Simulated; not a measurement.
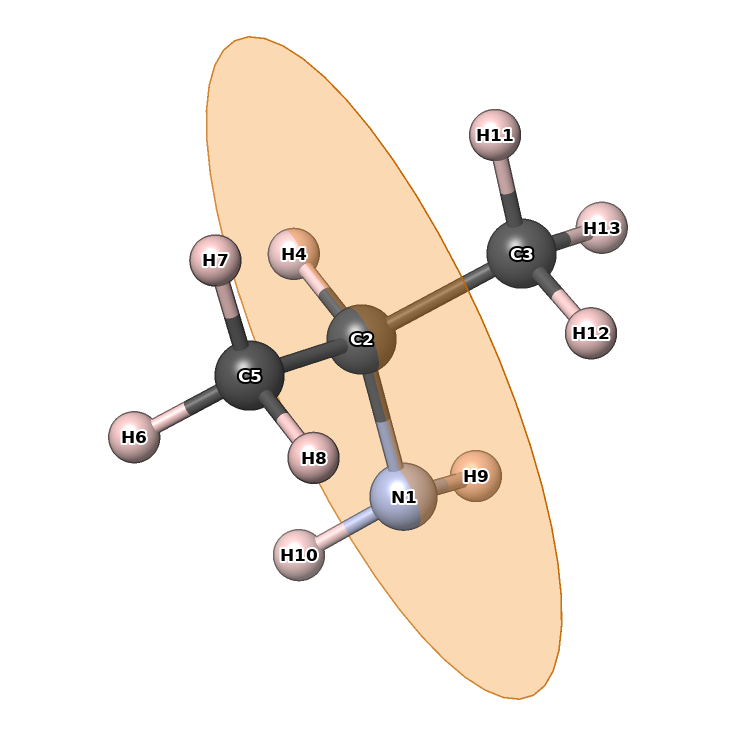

A disc through the centre of mass is drawn in. Distant atoms are faded towards the background colour. Computed geometry: PBE0-D4/def2-TZVP optimisation.

**Is the plane of the disc a mirror plane of the structure?**

Yes. The reflection leaves N1, C2, H4 in place and moves C3 ↔ C5; H6 ↔ H13; H7 ↔ H11; H8 ↔ H12; H9 ↔ H10. The point group is Cs.

The PBE0-D4/def2-TZVP run behind this (13 atoms in its input) took 21 s of wall time on 4 threads of Arm Neoverse V2. The host was shared, and the program was a development build.
